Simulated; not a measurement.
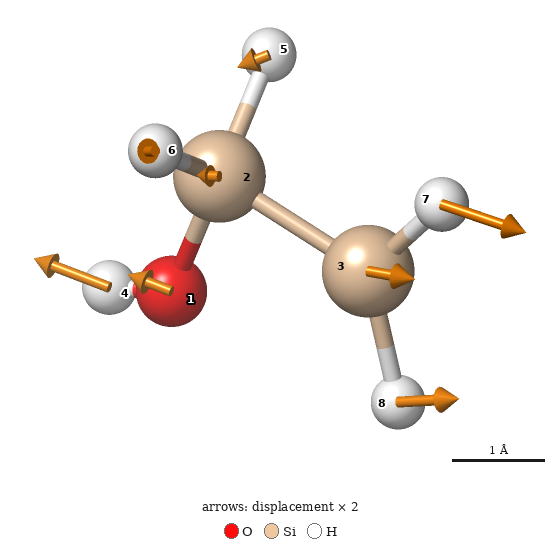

A relaxation of Si2H5O (charge +1). The starting structure is drawn; orange arrows show the displacements, magnified 2 times. The two geometries are superimposed by the best rigid fit.

Style: ball-and-stick. Shown at a tilt.

The calculation used RKS PBE-D4/def2-SVP.

The input:
```yaml
crystal:
  periodic: [false, false, false]
  atoms:
    - {symbol: O, position_ang: [-1.491598, -0.062927, -0.487452]}
    - {symbol: Si, position_ang: [-0.034254, 0.718446, -0.310281]}
    - {symbol: Si, position_ang: [0.693387, -0.887991, 0.607551]}
    - {symbol: H, position_ang: [-2.095416, 0.288591, -0.841604]}
    - {symbol: H, position_ang: [0.912476, 0.924059, -1.582635]}
    - {symbol: H, position_ang: [0.105469, 1.897497, 0.761084]}
    - {symbol: H, position_ang: [2.008670, -0.668749, 0.968457]}
    - {symbol: H, position_ang: [-0.098733, -2.208926, 0.884881]}
basis:
  gaussian: {orbitals: def2-SVP}
total_charge: 1
hamiltonian: {xc: pbe, dispersion: d4}
relax: {f_tol: 0.03, max_steps: 250}
```

Command:
```bash
dft run in.yaml --threads 2 --pin off --events-out ev --progress --plain --max-ram 4352MiB
```

**Describe the change and its energy.**

The energy falls by 306.1 kJ/mol in 7 geometry steps. The largest force component goes from 15 to 0.023 eV/Å. The largest move after the best rigid fit is that of H7, 0.53 Å. By element the largest moves are H 0.53 Å, Si 0.29 Å, O 0.28 Å. Among the contacts that change: Si2–Si3 1.988 → 2.385 Å, O1–H4 0.783 → 0.977 Å, Si3–H7 1.381 → 1.501 Å, Si2–H5 1.599 → 1.504 Å. Among the angles between lasting bonds that change: Si2–Si3–H7 109.9° → 123.2°, H7–Si3–H8 124.7° → 112.2°, O1–Si2–Si3 89.4° → 99.4°.

Timing: the run behind this (8 atoms in its input) took 7 s of wall time on 2 threads of Intel Xeon at 2.3 GHz. The host was shared, and the program was a development build.
